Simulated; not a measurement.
## Geometry relaxation, with input and output: W16O3 (part 1 of 3)

- system: W16O3 (slab, 19 atoms in the cell)
- method: DFT PBE+D3(BJ), scalar-relativistic, plane waves, PAW, no spin polarisation

The structure derives from an entry of the Crystallography Open Database. The input holds or restrains some coordinates. It belongs to a series of runs on one base structure; here: 1 O3 a cell, donor, over a bridge W-W site. Figures and captions count atoms from 1; the log counts them from 0 in places.

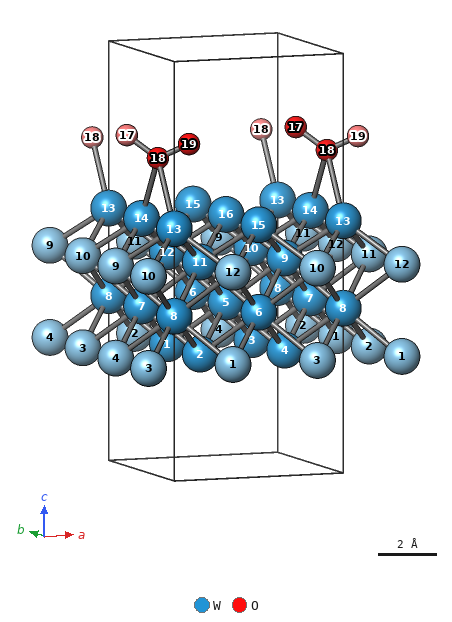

*The input geometry (ball-and-stick view of the cell of the calculation, with the vacuum cut short, seen slightly off an axis; neighbours outside the cell are drawn fainter; atoms are numbered from 1 in the order of the input).*

Near neighbours in the crystal (not all of them lie inside the picture): W has 4 W at 2.65 to 2.74 Å; W has 8 W at 2.65 to 2.78 Å; W has 1 O at 2.79 Å and 4 W at 2.65 Å; O has 1 O at 1.23 to 1.36 Å; O has 2 O at 1.23 to 1.36 Å and 2 W at 2.79 Å.

Input file
```yaml
crystal:
  lattice:
    - [6.3187499463, 0.0, 0.0]
    - [0.0, 6.3187499463, 0.0]
    - [0.0, 0.0, 23.5150624597]
  atoms:
    - { symbol: W, position: [0.25, 0.75, 0.340207474] }
    - { symbol: W, position: [0.25, 0.25, 0.340207474] }
    - { symbol: W, position: [0.75, 0.75, 0.340207474] }
    - { symbol: W, position: [0.75, 0.25, 0.340207474] }
    - { symbol: W, position: [0.5, 0.5, 0.4073851602] }
    - { symbol: W, position: [0.5, 0.0, 0.4073851602] }
    - { symbol: W, position: [0.0, 0.5, 0.4073851602] }
    - { symbol: W, position: [0.0, 0.0, 0.4073851602] }
    - { symbol: W, position: [0.75, 0.25, 0.4777960539] }
    - { symbol: W, position: [0.75, 0.75, 0.4777960539] }
    - { symbol: W, position: [0.25, 0.25, 0.4777960539] }
    - { symbol: W, position: [0.25, 0.75, 0.4777960539] }
    - { symbol: W, position: [0.0, 0.0, 0.5381046722] }
    - { symbol: W, position: [0.0, 0.5, 0.5381046722] }
    - { symbol: W, position: [0.5, 0.0, 0.5381046722] }
    - { symbol: W, position: [0.5, 0.5, 0.5381046722] }
    - { symbol: O, position: [-0.1443989848, 0.3519459001, 0.668914446] }
    - { symbol: O, position: [0.0, 0.25, 0.635914321] }
    - { symbol: O, position: [0.1443989848, 0.1480540999, 0.6582744572] }
basis:
  ecutwfc: 420
kpoints:
  mp_grid: { grid: [3, 3, 1] }
hamiltonian:
  xc: pbe
  dispersion: d3bj
scf:
  occupations: { method: gaussian, width: 0.1 }
output:
  forces: true
  eigenvalues: true
relax:
  adjacent_minimum: "off"
  f_tol: 0.04
  max_steps: 100
  constraints: [{ sites: [0, 1, 2, 3, 4, 5, 6, 7] }]
efield:
  axis: 3
  dipole_correction: true
  ramp_width: 0.04
```

Run on 4 threads of Intel Xeon @ 2.50GHz (Skylake/Cascade Lake), 189 GiB of memory available, shared host.

Run as:
```bash
dft run input.yaml --threads 4 --pin off --max-ram 10240MiB --backend cpu --events-out ev --progress --plain --runs-dir out
```

Output
```
Engine: dft, x86_64-unknown-linux-gnu
Pseudopotentials: kind: paw
Pseudopotential: W, paw, valence charge 14, recommended cutoff 420 eV (normal), W.paw
Pseudopotential: O, paw, valence charge 6, recommended cutoff 420 eV (normal), O.paw
Functional definition: PBE
  parameter kappa = 0.804
  parameter beta = 0.06672455060314922
  exchange = pbe_x(kappa = kappa, mu = beta*pi^2/3)
  correlation = pbe_c(beta = beta)
Crystal: 19 atoms, lattice volume = 938.877 Å³
Basis set: ecut = 420 eV, 18411 PW (Γ), exchange–correlation on 90×90×320 points (8 copies of the dense FFT grid, shifted against one another)
Bands: 146, of which v1, the nominal top of the filled ones, is band 121 counted from 1 (120 counted from 0)
Symmetry: 1 space group operations
Space group: P1 (ITA 1), of the structure as read, at distance tolerance 9.8e-5 Å
k-points: 5 of 9 (time reversal used)
Non-local potential: W, projectors of the file, l = 0: 3, l = 1: 2, l = 2: 2, l = 3: 1
Non-local potential: O, projectors of the file, l = 0: 2, l = 1: 2, l = 2: 1
PAW form: soft (Blöchl's): semilocal exchange-correlation on the pseudo side does not see the compensation charge
PAW one-centre angular grid: W, 590 points (default); XC on 64 Gauss nodes
PAW one-centre angular grid: O, 110 points (default); XC on 64 Gauss nodes
Initial density: superposition of atomic densities (neutral atoms: chi_scale 0, normalization atom), corrected by the library's trained network
Initial wavefunctions: pseudopotential atomic-orbital guess
Functional: x = pbe(κ = 0.804, μ = 0.2195149727645171), c = pbe(β = 0.06672455060314922)
SCF iter   1: F=—  HF=-167837.917214 eV  |F-HF|=—  |Δ(HF+E_count)|=         —  Δρ=8.55e-3  dr2=1.79e0  ethr=1.77e-3  p=-0.277 e·Å  D=-5.34e-2 V/Å  ΔV_dip=1.26 eV  dr2_dipole=2.46e-1  V_vac-E_F(+/−)=5.87/4.61 eV  ⟨swp⟩=10.2  Hψ=3827  notcnv=0
efield: sawtooth ramp at fractional position 0.9846 (placed from the atoms, in the widest stretch of the axis that holds none; the zero of the levels goes with the place), width 0.0400; the density the first Hamiltonian is built on has a dipole p = -0.277 e·Å; the dipole correction subtracts the counter field D = -5.34e-2 V/Å, which shifts the + side's vacuum level by +1.26 eV against the − side's; the planar-averaged density in the ramp window peaks in size at 4.0e-5 e/Å³
preconditioner: auto → LDOS  [metal: Δε(μ)=0.053 eV  Ē_g=4.667 eV  σ=0.100 eV  W_gap=0.29  n_scr=156 (ndim 8)  ℏωp=12.7 eV  f_vac=0.598  D(μ)=23.88/eV (n_scr^D=156)  β→1.0]
SCF iter   2: F=—  HF=-167837.708073 eV  |F-HF|=—  |Δ(HF+E_count)|=   2.09e-1  Δρ=4.23e-3  dr2=4.05e-1  ethr=7.40e-4  p=-0.383 e·Å  D=-7.38e-2 V/Å  ΔV_dip=1.73 eV  dr2_dipole=2.39e-3  V_vac-E_F(+/−)=6.00/4.27 eV  ⟨swp⟩=2.4  Hψ=1153  notcnv=0  defer=78
SCF iter   3: F=—  HF=-167837.745585 eV  |F-HF|=—  |Δ(HF+E_count)|=   3.75e-2  Δρ=2.64e-3  dr2=2.06e-1  ethr=1.67e-4  p=-0.397 e·Å  D=-7.65e-2 V/Å  ΔV_dip=1.80 eV  dr2_dipole=2.21e-5  V_vac-E_F(+/−)=6.03/4.23 eV  ⟨swp⟩=2.0  Hψ=987  notcnv=0  defer=78
SCF iter   4: F=—  HF=-167837.733567 eV  |F-HF|=—  |Δ(HF+E_count)|=   1.20e-2  Δρ=1.89e-3  dr2=3.47e-2  ethr=8.49e-5  p=-0.398 e·Å  D=-7.68e-2 V/Å  ΔV_dip=1.81 eV  dr2_dipole=2.02e-3  V_vac-E_F(+/−)=6.03/4.22 eV  ⟨swp⟩=2.0  Hψ=868  notcnv=0  defer=78
SCF iter   5: F=—  HF=-167837.732152 eV  |F-HF|=—  |Δ(HF+E_count)|=   1.42e-3  Δρ=1.50e-3  dr2=1.79e-2  ethr=1.43e-5  p=-0.404 e·Å  D=-7.78e-2 V/Å  ΔV_dip=1.83 eV  dr2_dipole=1.07e-4  V_vac-E_F(+/−)=6.03/4.20 eV  ⟨swp⟩=1.6  Hψ=840  notcnv=0  defer=77
SCF iter   6: F=—  HF=-167837.733199 eV  |F-HF|=—  |Δ(HF+E_count)|=   1.05e-3  Δρ=1.02e-3  dr2=8.77e-3  ethr=7.38e-6  p=-0.405 e·Å  D=-7.80e-2 V/Å  ΔV_dip=1.83 eV  dr2_dipole=1.16e-4  V_vac-E_F(+/−)=6.03/4.20 eV  ⟨swp⟩=2.0  Hψ=908  notcnv=0  defer=77
SCF iter   7: F=—  HF=-167837.734455 eV  |F-HF|=—  |Δ(HF+E_count)|=   1.26e-3  Δρ=5.67e-4  dr2=3.92e-3  ethr=3.62e-6  p=-0.408 e·Å  D=-7.86e-2 V/Å  ΔV_dip=1.85 eV  dr2_dipole=1.02e-4  V_vac-E_F(+/−)=6.04/4.19 eV  ⟨swp⟩=2.0  Hψ=932  notcnv=0  defer=77
SCF iter   8: F=—  HF=-167837.734899 eV  |F-HF|=—  |Δ(HF+E_count)|=   4.44e-4  Δρ=2.86e-4  dr2=1.09e-3  ethr=1.62e-6  p=-0.409 e·Å  D=-7.88e-2 V/Å  ΔV_dip=1.85 eV  dr2_dipole=7.10e-5  V_vac-E_F(+/−)=6.05/4.20 eV  ⟨swp⟩=2.2  Hψ=946  notcnv=0  defer=77
SCF iter   9: F=—  HF=-167837.735026 eV  |F-HF|=—  |Δ(HF+E_count)|=   1.28e-4  Δρ=2.01e-4  dr2=4.92e-4  ethr=4.51e-7  p=-0.409 e·Å  D=-7.89e-2 V/Å  ΔV_dip=1.85 eV  dr2_dipole=9.30e-6  V_vac-E_F(+/−)=6.05/4.20 eV  ⟨swp⟩=2.2  Hψ=919  notcnv=0  defer=77
SCF iter  10: F=—  HF=-167837.735106 eV  |F-HF|=—  |Δ(HF+E_count)|=   7.91e-5  Δρ=1.41e-4  dr2=2.10e-4  ethr=2.03e-7  p=-0.410 e·Å  D=-7.90e-2 V/Å  ΔV_dip=1.86 eV  dr2_dipole=1.99e-6  V_vac-E_F(+/−)=6.06/4.20 eV  ⟨swp⟩=2.0  Hψ=909  notcnv=0  defer=77
SCF iter  11: F=—  HF=-167837.735185 eV  |F-HF|=—  |Δ(HF+E_count)|=   7.99e-5  Δρ=8.45e-5  dr2=8.14e-5  ethr=8.67e-8  p=-0.410 e·Å  D=-7.91e-2 V/Å  ΔV_dip=1.86 eV  dr2_dipole=8.59e-7  V_vac-E_F(+/−)=6.06/4.20 eV  ⟨swp⟩=2.0  Hψ=926  notcnv=0  defer=77
SCF iter  12: F=-167837.735227 eV  HF=-167837.735223 eV  |F-HF|=4.53e-6  |Δ(HF+E_count)|=   3.71e-5  Δρ=4.71e-5  dr2=3.00e-5  ethr=1.65e-8  p=-0.411 e·Å  D=-7.91e-2 V/Å  ΔV_dip=1.86 eV  dr2_dipole=1.46e-6  V_vac-E_F(+/−)=6.06/4.20 eV  ⟨swp⟩=32.0  Hψ=3948  notcnv=0
SCF 1 converged in 12 iterations: F = -167837.735227 eV  dr2 = 3.00e-5
  greatest PAW one-centre occupation: 1.000 electrons in one spin orbital (limit 2), on the W atom at site 6 (counted from 0), in its partial waves of l = 0
relax step   1: F+E_penalty+E_count = -167837.73522710 eV  Δ(F+E_penalty+E_count) = +0.000e0 eV  max|allowed force component| = 2.718e0 eV/Å  Δτ_max = 0.0000 Å  (12 SCF iters, dr2 threshold 4.00e-5 eV, accepted)
Initial density: handed on by an earlier stage of this run
Initial wavefunctions: those handed on with the density
iter 1 solved again at ethr=1.78e-3 eV; its pass at ethr=3.10e-3 eV (dr2=4.31e0 eV) is discarded
SCF iter   1: F=—  HF=-167838.491607 eV  |F-HF|=—  |Δ(HF+E_count)|=         —  Δρ=1.96e-2  dr2=4.35e0  ethr=1.78e-3  p=-0.411 e·Å  D=-7.91e-2 V/Å  ΔV_dip=1.86 eV  dr2_dipole=1.08e0  V_vac-E_F(+/−)=6.08/4.22 eV  ⟨swp⟩=1.0  Hψ=2619  notcnv=0  defer=47
efield: sawtooth ramp at fractional position 0.9846 (handed on by an earlier solve), width 0.0400; the density the first Hamiltonian is built on has a dipole p = -0.411 e·Å; the dipole correction subtracts the counter field D = -7.91e-2 V/Å, which shifts the + side's vacuum level by +1.86 eV against the − side's; the planar-averaged density in the ramp window peaks in size at 3.1e-6 e/Å³
preconditioner: auto → LDOS  [metal: Δε(μ)=0.040 eV  Ē_g=4.598 eV  σ=0.100 eV  W_gap=0.22  n_scr=156 (ndim 8)  ℏωp=12.7 eV  f_vac=0.599  D(μ)=15.55/eV (n_scr^D=84)  β→1.0]
SCF iter   2: F=—  HF=-167838.307905 eV  |F-HF|=—  |Δ(HF+E_count)|=   1.84e-1  Δρ=8.09e-3  dr2=1.89e0  ethr=1.78e-3  p=-0.441 e·Å  D=-8.49e-2 V/Å  ΔV_dip=2.00 eV  dr2_dipole=2.69e-1  V_vac-E_F(+/−)=6.18/4.18 eV  ⟨swp⟩=2.0  Hψ=985  notcnv=0  defer=47
SCF iter   3: F=—  HF=-167838.305988 eV  |F-HF|=—  |Δ(HF+E_count)|=   1.92e-3  Δρ=3.56e-3  dr2=4.20e-1  ethr=7.82e-4  p=-0.421 e·Å  D=-8.12e-2 V/Å  ΔV_dip=1.91 eV  dr2_dipole=2.29e-2  V_vac-E_F(+/−)=6.08/4.17 eV  ⟨swp⟩=2.0  Hψ=1162  notcnv=0  defer=70
SCF iter   4: F=—  HF=-167838.283139 eV  |F-HF|=—  |Δ(HF+E_count)|=   2.28e-2  Δρ=1.88e-3  dr2=3.72e-2  ethr=1.74e-4  p=-0.422 e·Å  D=-8.13e-2 V/Å  ΔV_dip=1.91 eV  dr2_dipole=4.87e-3  V_vac-E_F(+/−)=6.10/4.19 eV  ⟨swp⟩=2.0  Hψ=905  notcnv=0  defer=70
SCF iter   5: F=—  HF=-167838.281267 eV  |F-HF|=—  |Δ(HF+E_count)|=   1.87e-3  Δρ=1.38e-3  dr2=2.13e-2  ethr=1.54e-5  p=-0.427 e·Å  D=-8.22e-2 V/Å  ΔV_dip=1.93 eV  dr2_dipole=1.88e-7  V_vac-E_F(+/−)=6.12/4.18 eV  ⟨swp⟩=2.4  Hψ=977  notcnv=0  defer=70
SCF iter   6: F=—  HF=-167838.281126 eV  |F-HF|=—  |Δ(HF+E_count)|=   1.41e-4  Δρ=8.57e-4  dr2=6.51e-3  ethr=8.79e-6  p=-0.427 e·Å  D=-8.23e-2 V/Å  ΔV_dip=1.94 eV  dr2_dipole=7.31e-6  V_vac-E_F(+/−)=6.12/4.19 eV  ⟨swp⟩=2.0  Hψ=966  notcnv=0  defer=70
SCF iter   7: F=—  HF=-167838.282315 eV  |F-HF|=—  |Δ(HF+E_count)|=   1.19e-3  Δρ=4.35e-4  dr2=3.22e-3  ethr=2.69e-6  p=-0.430 e·Å  D=-8.28e-2 V/Å  ΔV_dip=1.95 eV  dr2_dipole=6.92e-5  V_vac-E_F(+/−)=6.13/4.18 eV  ⟨swp⟩=2.0  Hψ=939  notcnv=0  defer=70
SCF iter   8: F=—  HF=-167838.282539 eV  |F-HF|=—  |Δ(HF+E_count)|=   2.24e-4  Δρ=1.32e-4  dr2=2.76e-4  ethr=1.33e-6  p=-0.430 e·Å  D=-8.29e-2 V/Å  ΔV_dip=1.95 eV  dr2_dipole=5.73e-6  V_vac-E_F(+/−)=6.14/4.19 eV  ⟨swp⟩=3.0  Hψ=975  notcnv=0  defer=70
SCF iter   9: F=—  HF=-167838.282812 eV  |F-HF|=—  |Δ(HF+E_count)|=   2.72e-4  Δρ=5.87e-5  dr2=4.17e-5  ethr=1.14e-7  p=-0.430 e·Å  D=-8.30e-2 V/Å  ΔV_dip=1.95 eV  dr2_dipole=9.20e-7  V_vac-E_F(+/−)=6.14/4.19 eV  ⟨swp⟩=3.0  Hψ=1150  notcnv=0  defer=70
SCF iter  10: F=—  HF=-167838.282913 eV  |F-HF|=—  |Δ(HF+E_count)|=   1.01e-4  Δρ=2.18e-5  dr2=7.88e-6  ethr=1.72e-8  p=-0.431 e·Å  D=-8.30e-2 V/Å  ΔV_dip=1.95 eV  dr2_dipole=1.35e-9  V_vac-E_F(+/−)=6.14/4.19 eV  ⟨swp⟩=19.8  Hψ=3435  notcnv=0
SCF iter  11: F=-167838.282921 eV  HF=-167838.282916 eV  |F-HF|=4.88e-6  |Δ(HF+E_count)|=   3.04e-6  Δρ=1.38e-5  dr2=2.53e-6  ethr=3.26e-9  p=-0.431 e·Å  D=-8.30e-2 V/Å  ΔV_dip=1.95 eV  dr2_dipole=3.11e-8  V_vac-E_F(+/−)=6.14/4.19 eV  ⟨swp⟩=2.2  Hψ=1933  notcnv=0
SCF 2 converged in 11 iterations: F = -167838.282921 eV  dr2 = 2.53e-6
[... from here on the iterations of each SCF are left out, up to the last one ...]
relax step   2: F+E_penalty+E_count = -167838.28292056 eV  Δ(F+E_penalty+E_count) = -5.477e-1 eV  max|allowed force component| = 2.267e0 eV/Å  Δτ_max = 0.1946 Å  (11 SCF iters, dr2 threshold 1.00e-4 eV, accepted)
[... from here on the SCF iterations and repeated set-up lines of each step are left out, up to the last step ...]
SCF 3 converged in 8 iterations: F = -167838.932405 eV  dr2 = 1.74e-5
relax step   3: F+E_penalty+E_count = -167838.93240510 eV  Δ(F+E_penalty+E_count) = -6.495e-1 eV  max|allowed force component| = 2.116e0 eV/Å  Δτ_max = 0.1950 Å  (8 SCF iters, dr2 threshold 1.00e-4 eV, accepted)
SCF 4 converged in 6 iterations: F = -167839.684515 eV  dr2 = 7.06e-5
relax step   4: F+E_penalty+E_count = -167839.68451546 eV  Δ(F+E_penalty+E_count) = -7.521e-1 eV  max|allowed force component| = 2.241e0 eV/Å  Δτ_max = 0.1971 Å  (6 SCF iters, dr2 threshold 1.00e-4 eV, accepted)
SCF 5 converged in 6 iterations: F = -167840.371970 eV  dr2 = 9.11e-6
relax step   5: F+E_penalty+E_count = -167840.37197035 eV  Δ(F+E_penalty+E_count) = -6.875e-1 eV  max|allowed force component| = 2.217e0 eV/Å  Δτ_max = 0.1946 Å  (6 SCF iters, dr2 threshold 1.00e-4 eV, accepted)
SCF 6 converged in 6 iterations: F = -167840.933326 eV  dr2 = 1.95e-5
relax step   6: F+E_penalty+E_count = -167840.93332626 eV  Δ(F+E_penalty+E_count) = -5.614e-1 eV  max|allowed force component| = 2.663e0 eV/Å  Δτ_max = 0.1907 Å  (6 SCF iters, dr2 threshold 1.00e-4 eV, accepted)
SCF 7 converged in 8 iterations: F = -167842.020799 eV  dr2 = 1.00e-5
relax step   7: F+E_penalty+E_count = -167842.02079927 eV  Δ(F+E_penalty+E_count) = -1.087e0 eV  max|allowed force component| = 4.531e0 eV/Å  Δτ_max = 0.1998 Å  (8 SCF iters, dr2 threshold 1.00e-4 eV, accepted)
SCF 8 converged in 8 iterations: F = -167843.453437 eV  dr2 = 4.33e-6
relax step   8: F+E_penalty+E_count = -167843.45343664 eV  Δ(F+E_penalty+E_count) = -1.433e0 eV  max|allowed force component| = 2.672e0 eV/Å  Δτ_max = 0.1950 Å  (8 SCF iters, dr2 threshold 1.00e-4 eV, accepted)
SCF 9 converged in 7 iterations: F = -167844.251191 eV  dr2 = 2.27e-5
relax step   9: F+E_penalty+E_count = -167844.25119082 eV  Δ(F+E_penalty+E_count) = -7.978e-1 eV  max|allowed force component| = 1.731e0 eV/Å  Δτ_max = 0.1950 Å  (7 SCF iters, dr2 threshold 1.00e-4 eV, accepted)
SCF 10 converged in 7 iterations: F = -167844.616625 eV  dr2 = 1.21e-5
relax step  10: F+E_penalty+E_count = -167844.61662470 eV  Δ(F+E_penalty+E_count) = -3.654e-1 eV  max|allowed force component| = 1.404e0 eV/Å  Δτ_max = 0.2000 Å  (7 SCF iters, dr2 threshold 1.00e-4 eV, accepted)
SCF 11 converged in 7 iterations: F = -167845.021220 eV  dr2 = 6.25e-6
relax step  11: F+E_penalty+E_count = -167845.02122023 eV  Δ(F+E_penalty+E_count) = -4.046e-1 eV  max|allowed force component| = 8.553e-1 eV/Å  Δτ_max = 0.1931 Å  (7 SCF iters, dr2 threshold 1.00e-4 eV, accepted)
SCF 12 converged in 6 iterations: F = -167845.314665 eV  dr2 = 4.23e-5
relax step  12: F+E_penalty+E_count = -167845.31466498 eV  Δ(F+E_penalty+E_count) = -2.934e-1 eV  max|allowed force component| = 8.552e-1 eV/Å  Δτ_max = 0.2000 Å  (6 SCF iters, dr2 threshold 1.00e-4 eV, accepted)
SCF 13 converged in 6 iterations: F = -167845.626515 eV  dr2 = 7.65e-5
relax step  13: F+E_penalty+E_count = -167845.62651478 eV  Δ(F+E_penalty+E_count) = -3.118e-1 eV  max|allowed force component| = 1.042e0 eV/Å  Δτ_max = 0.1917 Å  (6 SCF iters, dr2 threshold 1.00e-4 eV, accepted)
SCF 14 converged in 6 iterations: F = -167846.004817 eV  dr2 = 8.17e-5
relax step  14: F+E_penalty+E_count = -167846.00481679 eV  Δ(F+E_penalty+E_count) = -3.783e-1 eV  max|allowed force component| = 1.323e0 eV/Å  Δτ_max = 0.1942 Å  (6 SCF iters, dr2 threshold 1.00e-4 eV, accepted)
SCF 15 converged in 10 iterations: F = -167846.788238 eV  dr2 = 8.35e-7
relax step  15: F+E_penalty+E_count = -167846.78823772 eV  Δ(F+E_penalty+E_count) = -7.834e-1 eV  max|allowed force component| = 3.866e0 eV/Å  Δτ_max = 0.1948 Å  (10 SCF iters, dr2 threshold 1.00e-4 eV, accepted)
SCF 16 converged in 9 iterations: F = -167848.585518 eV  dr2 = 2.76e-6
relax step  16: F+E_penalty+E_count = -167848.58551817 eV  Δ(F+E_penalty+E_count) = -1.797e0 eV  max|allowed force component| = 3.350e0 eV/Å  Δτ_max = 0.1983 Å  (9 SCF iters, dr2 threshold 1.00e-4 eV, accepted)
SCF 17 converged in 7 iterations: F = -167849.569156 eV  dr2 = 6.32e-5
relax step  17: F+E_penalty+E_count = -167849.56915641 eV  Δ(F+E_penalty+E_count) = -9.836e-1 eV  max|allowed force component| = 2.722e0 eV/Å  Δτ_max = 0.1981 Å  (7 SCF iters, dr2 threshold 1.00e-4 eV, accepted)
SCF 18 converged in 6 iterations: F = -167849.977740 eV  dr2 = 8.90e-5
relax step  18: F+E_penalty+E_count = -167849.97774013 eV  Δ(F+E_penalty+E_count) = -4.086e-1 eV  max|allowed force component| = 5.524e-1 eV/Å  Δτ_max = 0.1948 Å  (6 SCF iters, dr2 threshold 1.00e-4 eV, accepted)
SCF 19 converged in 7 iterations: F = -167850.167597 eV  dr2 = 6.66e-6
relax step  19: F+E_penalty+E_count = -167850.16759738 eV  Δ(F+E_penalty+E_count) = -1.899e-1 eV  max|allowed force component| = 5.131e-1 eV/Å  Δτ_max = 0.1949 Å  (7 SCF iters, dr2 threshold 1.91e-5 eV, accepted)
SCF 20 converged in 7 iterations: F = -167850.206871 eV  dr2 = 3.54e-6
relax step  20: F+E_penalty+E_count = -167850.20687120 eV  Δ(F+E_penalty+E_count) = -3.927e-2 eV  max|allowed force component| = 3.238e-1 eV/Å  Δτ_max = 0.2000 Å  (7 SCF iters, dr2 threshold 1.65e-5 eV, accepted)
SCF 21 converged in 5 iterations: F = -167850.233473 eV  dr2 = 1.85e-5
relax step  21: F+E_penalty+E_count = -167850.23347335 eV  Δ(F+E_penalty+E_count) = -2.660e-2 eV  max|allowed force component| = 2.064e-1 eV/Å  Δτ_max = 0.1084 Å  (5 SCF iters, dr2 threshold 4.18e-5 eV, accepted)
SCF 22 converged in 5 iterations: F = -167850.237132 eV  dr2 = 3.62e-6
relax step  22: F+E_penalty+E_count = -167850.23713164 eV  Δ(F+E_penalty+E_count) = -3.658e-3 eV  max|allowed force component| = 9.805e-2 eV/Å  Δτ_max = 0.0611 Å  (5 SCF iters, dr2 threshold 1.70e-5 eV, accepted)
SCF 23 converged in 6 iterations: F = -167850.238226 eV  dr2 = 1.82e-6
relax step  23: F+E_penalty+E_count = -167850.23822581 eV  Δ(F+E_penalty+E_count) = -1.094e-3 eV  max|allowed force component| = 9.020e-2 eV/Å  Δτ_max = 0.0372 Å  (6 SCF iters, dr2 threshold 2.17e-6 eV, accepted)
SCF 24 converged in 6 iterations: F = -167850.239089 eV  dr2 = 2.71e-7
relax step  24: F+E_penalty+E_count = -167850.23908886 eV  Δ(F+E_penalty+E_count) = -8.631e-4 eV  max|allowed force component| = 8.812e-2 eV/Å  Δτ_max = 0.0617 Å  (6 SCF iters, dr2 threshold 1.84e-6 eV, accepted)
SCF 25 converged in 4 iterations: F = -167850.239717 eV  dr2 = 2.65e-6
relax step  25: F+E_penalty+E_count = -167850.23971710 eV  Δ(F+E_penalty+E_count) = -6.282e-4 eV  max|allowed force component| = 1.612e-1 eV/Å  Δτ_max = 0.0132 Å  (4 SCF iters, dr2 threshold 6.57e-6 eV, accepted)
SCF 26 converged in 4 iterations: F = -167850.240151 eV  dr2 = 2.16e-6
relax step  26: F+E_penalty+E_count = -167850.24015089 eV  Δ(F+E_penalty+E_count) = -4.338e-4 eV  max|allowed force component| = 3.090e-2 eV/Å  Δτ_max = 0.0058 Å  (4 SCF iters, dr2 threshold 2.48e-5 eV, accepted)
SCF 27 converged in 3 iterations: F = -167850.240152 eV  dr2 = 6.42e-8
```

Cost: the PBE+D3(BJ) relaxation behind this (19 atoms in its input) needed 34 min (wall time) on 4 threads of Intel Xeon at 2.5 GHz (Skylake/Cascade Lake). The machine was shared with other jobs. The program was a development build.
